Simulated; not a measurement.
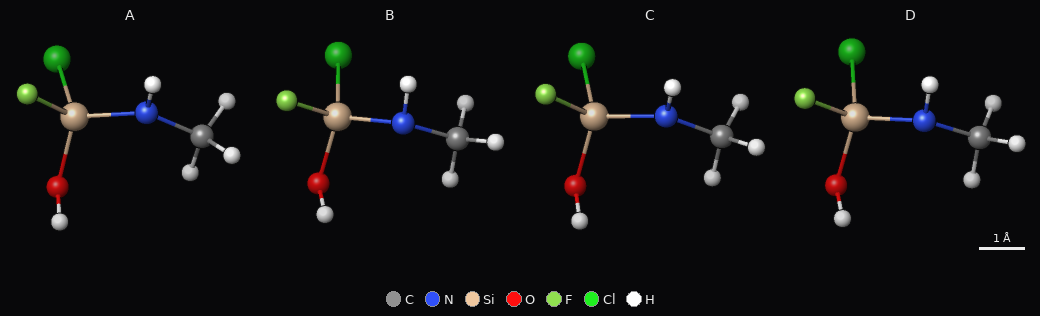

4 geometries from one relaxation of CH5ClFNOSi, in shuffled order. A ball-and-stick model, seen face on.

The run was meant to prepare an end point of a later path (torsion) calculation, from a guessed geometry; whether the relaxed structure still is that end point isn't judged here.

Method: RKS revPBE/6-31G. Set-up: no spin polarisation; force threshold 0.015 eV/Å; at most 40 steps.

Put them in the order of the run, from the start to the converged end.

B, D, C, A. They are steps 0, 1, 3, 10, at +26.1 kcal/mol, +5.90 kcal/mol, +0.39 kcal/mol relative to the last. The Cl atom moves most after the best rigid fit: 0.54 Å. By element the largest moves are Cl 0.54 Å, H 0.51 Å, N 0.26 Å, F 0.19 Å, C 0.12 Å, O 0.08 Å. Some distances before and after: Cl–Si 2.039 → 2.177 Å, F–Si 1.611 → 1.707 Å, N–Si 1.654 → 1.748 Å, C–H 1.046 → 1.104 Å. Among the angles between lasting bonds that change: Si–N–H 105.2° → 117.7°, Si–O–H 110.8° → 119.2°, O–Si–F 105.9° → 113.2°. The energy falls by 26.1 kcal/mol in 10 geometry steps. Largest force component: 2.9 eV/Å at the start, 0.0077 eV/Å at the end. The run took 52 s on 1 thread of Arm Neoverse V2, on a shared host, peak memory 0.23 GiB.
